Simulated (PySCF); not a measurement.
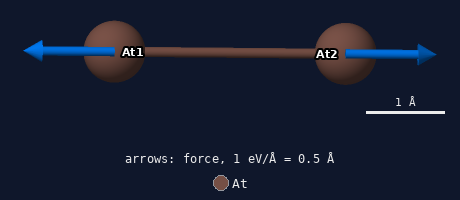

Starting geometry of At2 (charge −1, multiplicity 2) with the computed forces as blue arrows. Style: ball-and-stick. Shown face on.

Method: PySCF 2.14.0, UKS B3LYP, At def2-SVP with ECP60; non-relativistic Hamiltonian with scalar-relativistic core potentials; density fitting. Settings: symmetry kept (D∞h).

**What follows when this structure is relaxed?**

It isn't relaxed: the largest force vector, on At atoms, is 2.37 eV/Å. The atoms end up moving mostly along the starting forces (cosine between the two patterns 1.00). Over 5 geometry steps the energy falls by 43.9 kJ/mol. Largest force component: 2.4 eV/Å at the start, 0.0033 eV/Å at the end. The largest moves after the best rigid fit, 0.26 Å, are those of At1 and At2. Some distances before and after: At1–At2 3.000 → 3.512 Å. The run took 5.8 s on 2 threads of Arm Neoverse V2, on a shared host, peak memory 0.34 GiB.

Limits of the set-up: the basis has no diffuse functions, which an anion needs.
